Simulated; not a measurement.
**Geometry relaxation of AcSb**

System: AcSb (P-6m2, 2 atoms in the cell).
Method: DFT PBE, scalar-relativistic, plane waves, PAW, no spin polarisation.

The structure was built on a prototype by a generator; it need not be a known phase. It belongs to a series of runs on one base structure; here: volume 39.555 Å³/atom. Figures and captions count atoms from 1; the log counts them from 0 in places.

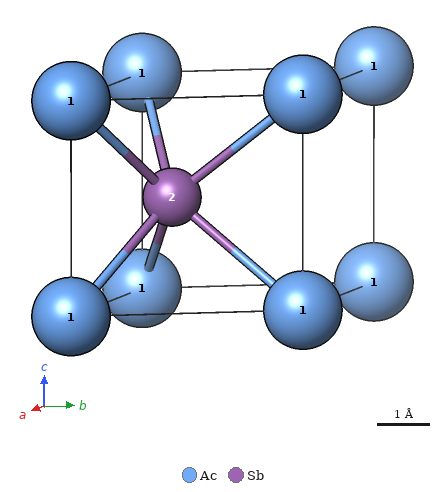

Figure 1. The starting structure (ball-and-stick view of the cell of the calculation, seen slightly off an axis; atoms are numbered from 1 in the order of the input).

Key numbers:

```tsv
quantity	value
outcome	converged
space group (tolerance 0.01 Å)	P-6m2 (187)
electrons treated	36
free energy	−22521.1042 eV
Fermi energy	10.410 eV
gap on the k-point mesh	0.06 eV
pressure	0.13 GPa
final volume	79.11 Å³
largest force (length of the vector) at the end	under 0.001 eV/Å
final cell	a = 4.633 Å, b = 4.633 Å, c = 4.255 Å, α = 90.00°, β = 90.00°, γ = 120.00°
hardware	2 threads of Arm Neoverse V1, 24 GiB of memory available, shared host
wall time	28 s (CPU time 55 s)
peak memory	0.56 GiB
```

Notes:

Spin–orbit coupling is left out, which matters for Ac.

Input:
```yaml
crystal:
  lattice:
    - [4.6379731747, -1.0e-10, 0.0]
    - [-2.3189865873, 4.0166025914, 0.0]
    - [0.0, 0.0, 4.2465891373]
  atoms:
    - { symbol: Ac, position: [0.0, 0.0, 0.0] }
    - { symbol: Sb, position: [0.6666666667, 0.3333333333, 0.5] }
basis:
  ecutwfc: 600
  ecutrho_ratio: 5
kpoints:
  mp_grid: { grid: [8, 8, 8] }
hamiltonian:
  xc: pbe
scf:
  occupations: { method: gaussian, width: 0.05 }
output:
  forces: true
  stress: true
  eigenvalues: true
relax:
  f_tol: 0.01
  max_steps: 40
  cell: { stress_tol: 0.1, fix: [volume] }
```

Command:
```bash
dft run input.yaml --threads 2 --pin off --max-ram 3072MiB --backend cpu --events-out ev --progress --plain --runs-dir out
```

The program's output:
```
Engine: dft, aarch64-unknown-linux-gnu
Pseudopotentials: kind: paw
Pseudopotential: Ac, paw, valence charge 21, recommended cutoff 590 eV (normal), Ac.paw
Pseudopotential: Sb, paw, valence charge 15, recommended cutoff 420 eV (normal), Sb.paw
Functional definition: PBE
  parameter kappa = 0.804
  parameter beta = 0.06672455060314922
  exchange = pbe_x(kappa = kappa, mu = beta*pi^2/3)
  correlation = pbe_c(beta = beta)
Crystal: 2 atoms, lattice volume = 79.109 Å³
Basis set: ecut = 600 eV, 2657 PW (Γ), exchange–correlation on 90×90×80 points (8 copies of the dense FFT grid, shifted against one another)
Bands: 22, of which v1, the nominal top of the filled ones, is band 18 counted from 1 (17 counted from 0)
Symmetry: 12 space group operations
Space group: P-6m2 (ITA 187), of the structure as read, at distance tolerance 4.3e-5 Å
k-points: 50 of 512 (time reversal used)
Non-local potential: Ac, projectors of the file, l = 0: 3, l = 1: 3, l = 2: 3, l = 3: 3
Non-local potential: Sb, projectors of the file, l = 0: 2, l = 1: 2, l = 2: 2, l = 3: 2
PAW form: soft (Blöchl's): semilocal exchange-correlation on the pseudo side does not see the compensation charge
PAW one-centre angular grid: Ac, 590 points (default); XC on 64 Gauss nodes
PAW one-centre angular grid: Sb, 590 points (default); XC on 64 Gauss nodes
Initial density: superposition of atomic densities (chi_scale 0.1, normalization cell, long waves kept (reshape's long-wave potential 0.00 eV rms))
Initial wavefunctions: pseudopotential atomic-orbital guess
Functional: x = pbe(κ = 0.804, μ = 0.2195149727645171), c = pbe(β = 0.06672455060314922)
SCF iter   1: F=—  HF=-22521.797734 eV  |F-HF|=—  |Δ(HF+E_count)|=         —  Δρ=3.75e-2  dr2=2.00e0  ethr=3.10e-3  ⟨swp⟩=11.5  Hψ=7449  notcnv=0
preconditioner: auto → Kerker (q_TF=auto, 2.393 Å⁻¹)  [metal: Δε(μ)=0.022 eV  Ē_g=5.183 eV  σ=0.050 eV  W_gap=0.24  n_scr=20 (ndim 8)  ℏωp=11.8 eV  f_vac=0.000  D(μ)=1.00/eV (n_scr^D=2)]
SCF iter   2: F=—  HF=-22521.269828 eV  |F-HF|=—  |Δ(HF+E_count)|=   5.28e-1  Δρ=1.96e-2  dr2=5.74e-1  ethr=3.10e-3  ⟨swp⟩=3.2  Hψ=2506  notcnv=0
SCF iter   3: F=—  HF=-22521.110552 eV  |F-HF|=—  |Δ(HF+E_count)|=   1.59e-1  Δρ=6.29e-3  dr2=6.79e-2  ethr=1.59e-3  ⟨swp⟩=5.0  Hψ=2321  notcnv=0
SCF iter   4: F=—  HF=-22521.102892 eV  |F-HF|=—  |Δ(HF+E_count)|=   7.66e-3  Δρ=2.40e-3  dr2=1.40e-2  ethr=1.89e-4  ⟨swp⟩=4.1  Hψ=2067  notcnv=0
SCF iter   5: F=—  HF=-22521.103591 eV  |F-HF|=—  |Δ(HF+E_count)|=   6.99e-4  Δρ=6.53e-4  dr2=4.46e-4  ethr=3.88e-5  ⟨swp⟩=2.0  Hψ=1547  notcnv=0
SCF iter   6: F=—  HF=-22521.104035 eV  |F-HF|=—  |Δ(HF+E_count)|=   4.44e-4  Δρ=2.43e-4  dr2=7.56e-5  ethr=1.24e-6  ⟨swp⟩=2.0  Hψ=1455  notcnv=0
SCF iter   7: F=—  HF=-22521.104113 eV  |F-HF|=—  |Δ(HF+E_count)|=   7.86e-5  Δρ=4.74e-5  dr2=1.26e-6  ethr=2.10e-7  ⟨swp⟩=2.0  Hψ=1455  notcnv=0
SCF iter   8: F=—  HF=-22521.104113 eV  |F-HF|=—  |Δ(HF+E_count)|=   3.47e-7  Δρ=1.25e-5  dr2=1.69e-7  ethr=3.50e-9  ⟨swp⟩=2.7  Hψ=1765  notcnv=0
SCF iter   9: F=-22521.104114 eV  HF=-22521.104114 eV  |F-HF|=1.05e-8  |Δ(HF+E_count)|=   9.06e-8  Δρ=2.97e-6  dr2=9.30e-9  ethr=2.78e-10  ⟨swp⟩=9.1  Hψ=6425  notcnv=0
SCF 1 converged in 9 iterations: F = -22521.104114 eV  dr2 = 9.30e-9
  greatest PAW one-centre occupation: 0.995 electrons in one spin orbital (limit 2), on the Sb atom at site 1 (counted from 0), in its partial waves of l = 2
relax step   1: F+E_penalty+E_count = -22521.10411359 eV  Δ(F+E_penalty+E_count) = +0.000e0 eV  max|allowed force component| = 2.776e-17 eV/Å  Δτ_max = 0.0000 Å  P = +0.159 GPa  Ω = 79.109 Å³  fix = [volume]  reactions: volume +0.159 GPa  (9 SCF iters, dr2 threshold 1.00e-7 eV, accepted)
Initial density: handed on by an earlier stage of this run
Initial wavefunctions: those handed on with the density
iter 1 solved again at ethr=2.05e-8 eV; its pass at ethr=3.10e-3 eV (dr2=7.39e-6 eV) is discarded
SCF iter   1: F=—  HF=-22521.104159 eV  |F-HF|=—  |Δ(HF+E_count)|=         —  Δρ=1.02e-4  dr2=7.74e-6  ethr=2.05e-8  ⟨swp⟩=3.1  Hψ=8568  notcnv=0
preconditioner: auto → Resta (q_TF=auto, 2.393 Å⁻¹)  ε∞=3.1  [insulator: Δε(μ)=0.059 eV  Ē_g=10.901 eV  σ=0.050 eV  W_gap=0.58  n_scr=20 (ndim 8)  ℏωp=15.6 eV  f_vac=0.032  D(μ)=0.26/eV (n_scr^D=0)  ε∞_Penn≈3.1]
SCF iter   2: F=—  HF=-22521.104159 eV  |F-HF|=—  |Δ(HF+E_count)|=   3.24e-9  Δρ=5.37e-5  dr2=1.97e-6  ethr=2.05e-8  ⟨swp⟩=1.3  Hψ=1135  notcnv=0
SCF iter   3: F=—  HF=-22521.104159 eV  |F-HF|=—  |Δ(HF+E_count)|=   3.91e-7  Δρ=8.13e-6  dr2=7.39e-8  ethr=5.48e-9  ⟨swp⟩=2.0  Hψ=1447  notcnv=0
SCF iter   4: F=-22521.104159 eV  HF=-22521.104159 eV  |F-HF|=1.49e-10  |Δ(HF+E_count)|=   4.85e-8  Δρ=1.43e-6  dr2=1.16e-9  ethr=8.00e-11  ⟨swp⟩=8.1  Hψ=5663  notcnv=0
SCF 2 converged in 4 iterations: F = -22521.104159 eV  dr2 = 1.16e-9
relax step   2: F+E_penalty+E_count = -22521.10415919 eV  Δ(F+E_penalty+E_count) = -4.561e-5 eV  max|allowed force component| = 6.476e-17 eV/Å  Δτ_max = 0.0000 Å  P = +0.134 GPa  Ω = 79.109 Å³  energy of the carried Pulay correction = -4.602e-8 eV  fix = [volume]  reactions: volume +0.134 GPa  (4 SCF iters, dr2 threshold 2.88e-8 eV, accepted)
Initial wavefunctions: pseudopotential atomic-orbital guess (no wavefunctions were taken with the density)
iter 1 solved again at ethr=1.29e-7 eV; its pass at ethr=3.10e-3 eV (dr2=4.63e-5 eV) is discarded
SCF iter   1: F=—  HF=-22521.104135 eV  |F-HF|=—  |Δ(HF+E_count)|=         —  Δρ=2.95e-5  dr2=9.30e-9  ethr=1.29e-7  ⟨swp⟩=5.2  Hψ=11335  notcnv=0
eigensolver tolerance schedule: the retry pair's looser diagonalisation over-reported the residual by 4972.40 of it (diagonalisation noise at 0.26 of the residual, at the tolerance the schedule requests for it); recorded, not acted on — ethr = c·dr2/N_el stays at c = 1.0e-1
SCF iter   2: F=—  HF=-22521.104154 eV  |F-HF|=—  |Δ(HF+E_count)|=   1.90e-5  Δρ=1.48e-5  dr2=2.42e-9  ethr=2.58e-11  ⟨swp⟩=2.8  Hψ=2157  notcnv=0
SCF iter   3: F=—  HF=-22521.104159 eV  |F-HF|=—  |Δ(HF+E_count)|=   5.33e-6  Δρ=6.18e-7  dr2=1.04e-10  ethr=6.73e-12  ⟨swp⟩=2.0  Hψ=1215  notcnv=0
SCF iter   4: F=-22521.104159 eV  HF=-22521.104159 eV  |F-HF|=9.46e-11  |Δ(HF+E_count)|=   7.39e-9  Δρ=1.46e-7  dr2=2.38e-11  ethr=1.00e-12  ⟨swp⟩=8.3  Hψ=5667  notcnv=0
SCF 3 converged in 4 iterations: F = -22521.104159 eV  dr2 = 2.38e-11
relax step   3: F+E_penalty+E_count = -22521.10415901 eV  Δ(F+E_penalty+E_count) = +1.768e-7 eV  max|allowed force component| = 9.252e-17 eV/Å  Δτ_max = 0.0000 Å  P = +0.134 GPa  Ω = 79.109 Å³  fix = [volume]  reactions: volume +0.134 GPa  stress off target by 4.45e-2 GPa on what of the cell is left free  SCF on the basis re-selected at this cell (its energy is not comparable with the rows above)  (4 SCF iters)
```

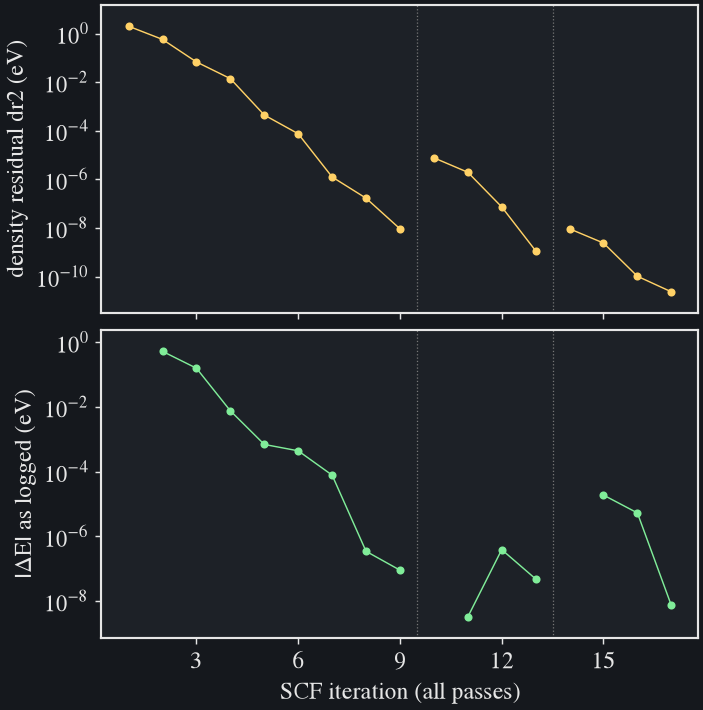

Figure 2. Convergence of the self-consistent field: density residual dr2 and size of the energy change against the SCF iteration. The dotted lines part the SCF passes of the relaxation: geometry steps, rejected trials and re-solves on a re-selected basis. The passes take 9, 4 and 4 iterations.

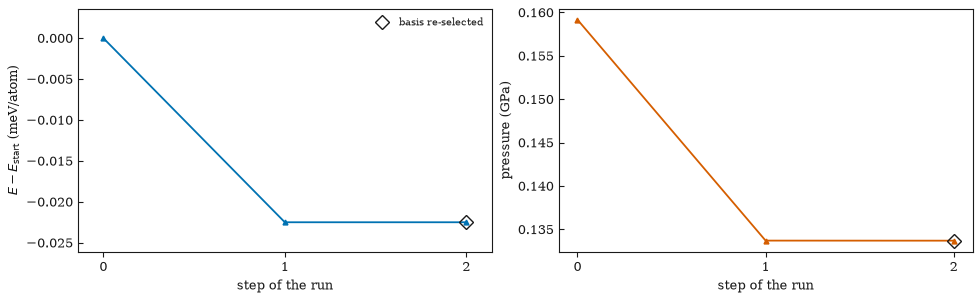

Figure 3. Progress of the relaxation, step by step (the first geometry is step 0 here and step 1 in the log). Over 1 geometry step the energy falls by next to nothing (0.0 meV per atom). All forces vanish by symmetry, so only the cell relaxes. The pressure goes from 0.16 to 0.13 GPa. The atoms keep their places relative to the cell (all moves are under 0.005 Å). The space group stays P-6m2 (No. 187). A last SCF at the same geometry on a re-selected plane-wave basis shifts the energy by next to nothing (0.0 meV per atom).

```
basis re-selected at this cell: Δ(F+E_penalty+E_count) = +1.768e-7 eV, ΔP = -0.000 GPa vs the last step (what re-selecting the basis moved, of the pressure what is left beyond the Pulay correction that the steps carried, after the strain that the cell walked since its last selection, with what the two solves' SCF thresholds leave and, on support functions, any second-order correction that the steps lacked; it is no measure of the basis error at this ecutwfc). This SCF's stress stands 4.45e-2 GPa from its target on what of the cell is left free (relax.cell.stress_tol is 1.00e-1 GPa) and its largest allowed force component is 9.25e-17 eV/Å (relax.f_tol is 1.00e-2 eV/Å): within both
SCF converged after 4 iterations
Free energy (F): -22521.104159 eV
Harris-Foulkes:  -22521.104159 eV  (|F-HF|=9.46e-11)
Internal energy: -22521.103836 eV  (E = F + TS)
E sigma→0 (E₀):  -22521.103998 eV
Entropy (-TS):   -0.000323 eV (-0.161 meV/atom)
Fermi energy:    10.409631 eV
--- Per-component energies (eV) ---
  E_band       = -837.358507
  E_kinetic    = 603.309228
  E_local      = -5222.403822  (includes V_loc(G=0)·N_el)
  E_nonlocal   = 993.835546
  E_hartree    = 2020.527973
  E_xc         = -756.375009
  E_vxc        = -318.820132  (∫ρ·V_xc dr)
  E_paw        = -16227.880823  (= ΣΔE_a)
  E_vpaw       = -934.335953  (= ΣTr[D̂ρ^β])
  E_aug_tail   = 0.000663  (compensation charges beyond the density's cutoff)
  E_ewald      = -3932.117593
  E_smearing   = -0.000323  (= −TS)
  E_closure    = 0.000000  (closes the sum)
  Σ components = -22521.104159   (vs F -22521.104159, Δ=0.00e0)
--- Forces (eV/Å), atoms counted from 1 ---
  atom   1  Ac    -0.00000000    -0.00000000    -0.00000000
  atom   2  Sb     0.00000000     0.00000000     0.00000000
  max |Σ_I F_I| component: 7.40e-17 eV/Å
--- Stress (GPa, compression-positive) ---
        0.155930       0.000000       0.000000
        0.000000       0.155930      -0.000000
        0.000000      -0.000000       0.089222
  P = ⅓ Tr σ = 0.1337 GPa (1.337 kbar)
--- Band table (eV; the first three rows and the last of 50) ---
  k-point 0: bands = ["-64.3302", "-64.3302", "-64.3034", "-64.2975", "-64.2975", "-25.0731", "-17.2742", "-17.2742", "-17.2663", "-17.2507", "-17.2507", "-4.7247", "-4.7247", "-4.5860", "1.3729", "9.4436", "9.4436", "10.2266", "10.7769", "11.9055", "13.8148", "13.8148"]
  k-point 1: bands = ["-64.3302", "-64.3302", "-64.3033", "-64.2975", "-64.2975", "-25.0711", "-17.2745", "-17.2745", "-17.2655", "-17.2507", "-17.2507", "-4.7174", "-4.7174", "-4.6715", "1.5416", "9.3997", "9.5038", "9.5038", "11.1531", "12.2828", "12.9862", "12.9862"]
  k-point 2: bands = ["-64.3302", "-64.3302", "-64.3033", "-64.2975", "-64.2975", "-25.0662", "-17.2753", "-17.2753", "-17.2634", "-17.2505", "-17.2505", "-4.8655", "-4.6998", "-4.6998", "1.9733", "8.1342", "9.6490", "9.6490", "12.0459", "12.2802", "12.2802", "12.7688"]
  k-point 49: bands = ["-64.3302", "-64.3302", "-64.3033", "-64.2975", "-64.2975", "-25.0507", "-17.2773", "-17.2743", "-17.2594", "-17.2499", "-17.2487", "-4.9568", "-4.9151", "-4.8209", "2.3042", "7.7988", "8.2809", "9.9399", "11.7268", "13.1468", "13.9376", "14.6790"]
--- Relaxed structure (2 steps of the walk, 2 accepted, 1 SCFs on fresh bases) ---
  F+E_penalty+E_count = -22521.10415901 eV   max|allowed force component| = 9.252e-17 eV/Å   (the final SCF, on the basis selected at the relaxed cell)
  cell:  # Å, volume = 79.1093 Å³
    - [4.633425454758779, -7.879024352919226e-11, 0.0]
    - [-2.3167127273111547, 4.012664150401963, 0.0]
    - [0.0, 0.0, 4.2549293062746445]
  atoms:
    - { symbol: Ac, position: [-3.700743415524894e-17, 1.2786460867630026e-34, 0.0] }
    - { symbol: Sb, position: [0.6666666666666666, 0.33333333333333326, 0.49999999999999994] }
```

Trajectory as extended XYZ (Å, eV, eV/Å), 3 frames, from step=1 to step=3:
```
2
Lattice="4.6380 0.0000 0.0000 -2.3190 4.0166 0.0000 0.0000 0.0000 4.2466" Properties=species:S:1:pos:R:3:forces:R:3 step=1 energy=-22521.10411 pressure_GPa=0.16
Ac    0.0000    0.0000    0.0000    0.0000   0.0000   0.0000
Sb    2.3190    1.3389    2.1233    0.0000   0.0000   0.0000
2
Lattice="4.6334 0.0000 0.0000 -2.3167 4.0127 0.0000 0.0000 0.0000 4.2549" Properties=species:S:1:pos:R:3:forces:R:3 step=2 energy=-22521.10416 pressure_GPa=0.13
Ac    0.0000    0.0000    0.0000    0.0000   0.0000   0.0000
Sb    2.3167    1.3376    2.1275    0.0000   0.0000   0.0000
2
Lattice="4.6334 0.0000 0.0000 -2.3167 4.0127 0.0000 0.0000 0.0000 4.2549" Properties=species:S:1:pos:R:3:forces:R:3 step=3 energy=-22521.10416 pressure_GPa=0.13
Ac    0.0000    0.0000    0.0000    0.0000   0.0000   0.0000
Sb    2.3167    1.3376    2.1275    0.0000   0.0000   0.0000
```

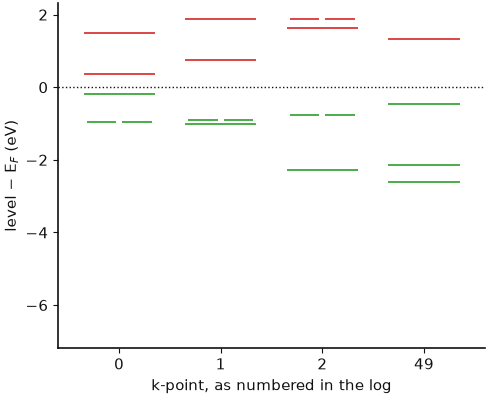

Figure 4. Kohn–Sham levels near the Fermi level (dotted) at the few k-points that the log prints; levels within 0.02 eV of each other stand side by side. Among these points the highest filled and lowest empty levels are 0.55 eV apart; the gap on the full mesh, 0.06 eV, has an edge at a point that isn't printed.
